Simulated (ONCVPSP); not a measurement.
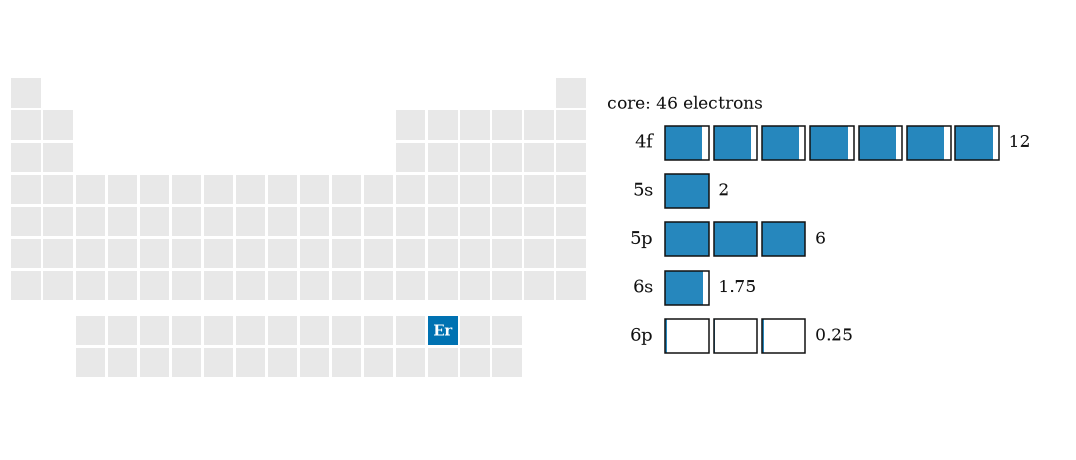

Figure 1. Left, the place of erbium in the periodic table; right, the valence shells of the reference configuration: a box for each of the 2l + 1 orbitals, shaded by the share of the shell that is filled, with the electron count at the right. The shells are those of the unaltered input.

# Run report: Er, pseudopotential generation

System: erbium (Er, Z = 68), core [Kr] 4d10, reference valence 4f12 5s2 5p6 6s1.75 6p0.25, valence charge 22. (This line and the method describe the unaltered input from which the odd one was made.)
Method: ONCV potential, PBE, fully relativistic, made with ONCVPSP 4.0.1.

## The input
```
# ATOM AND REFERENCE CONFIGURATION
# atsym  z   nc   nv     iexc    psfile
  Er 68.00    9    5        4      upf
#
#   n    l    f
    1    0    2.00
    2    0    2.00
    2    1    6.00
    3    0    2.00
    3    1    6.00
    3    2   10.00
    4    0    2.00
    4    1    6.00
    4    2   10.00
    4    3   12.00
    5    0    2.00
    5    1    6.00
    6    0    1.75
    6    1    0.25
#
# PSEUDOPOTENTIAL AND OPTIMIZATION
# lmax
    3
#
#   l,   rc,      ep,       ncon, nbas, qcut
    0    2.30    0.00    4    7    5.00
    1    2.60    0.00    3    7    6.00
    2    2.75    0.47    3    7    4.00
    3    1.25    0.00    3    8   14.50
#
# LOCAL POTENTIAL
# lloc, lpopt,  rc(5),   dvloc0
    1    3    1.20    0.00
#
# VANDERBILT-KLEINMAN-BYLANDER PROJECTORs
# l, nproj, debl
    0    2    0.60
    1    2    3.60
    2    2    3.80
    3    2    2.60
#
# MODEL CORE CHARGE
# icmod, fcfact, rcfact
    3    2.75    1.70
#
# LOG DERIVATIVE ANALYSIS
# epsh1, epsh2, depsh
   -3.00    5.00    0.02
#
# OUTPUT GRID
# rlmax, drl
    6.00    0.01
#
# TEST CONFIGURATIONS
# ncnf
    4
# nvcnf
#   n    l    f
    5
    4    3   12.00
    5    0    2.00
    5    1    6.00
    6    0    2.00
    6    1    0.00
#
    5
    4    3   12.00
    5    0    2.00
    5    1    6.00
    6    0    1.00
    6    1    0.00
#
    5
    4    3   12.00
    5    0    2.00
    5    1    6.00
    6    0    0.00
    6    1    0.00
#
    6
    4    3   12.00
    5    0    2.00
    5    1    6.00
    6    0    1.50
    6    1    0.00
    5    2    0.50
#
```

Hardware: 1 CPU thread, shared host.

Run as:
```bash
oncvpspr.x < Er.dat > Er.out
```

## Output (extracts)
```
ONCVPSP  (Optimized Norm-Conservinng Vanderbilt PSeudopotential)
relativistic version 4.0.1

ONCVPSP  (Optimized Norm-Conservinng Vanderbilt PSeudopotential)
relativistic version 4.0.1 03/01/2019

While it is not required under the terms of the GNU GPL, it is
suggested that you cite D. R. Hamann, Phys. Rev. B 88, 085117 (2013)
in any publication utilizing these pseudopotentials.

test_data: rc < rc(lloc) for l = 0.  Not allowed.
test_data: rc < rc(lloc) for l = 3.  Not allowed.
ERROR: test_data found   2 ERROR; stopping
```

## Outcome

- outcome: refused by the program

## What went wrong

The input is odd on purpose: lloc set to 1. The generator stopped with the message “test_data: rc < rc(lloc) for l = 0. Not allowed.”. In words: the input breaks a rule of the program: no channel may have a smaller radius than the local channel.

The ONCVPSP run behind this lasted 0.01 s of wall time on one thread (processor not recorded).
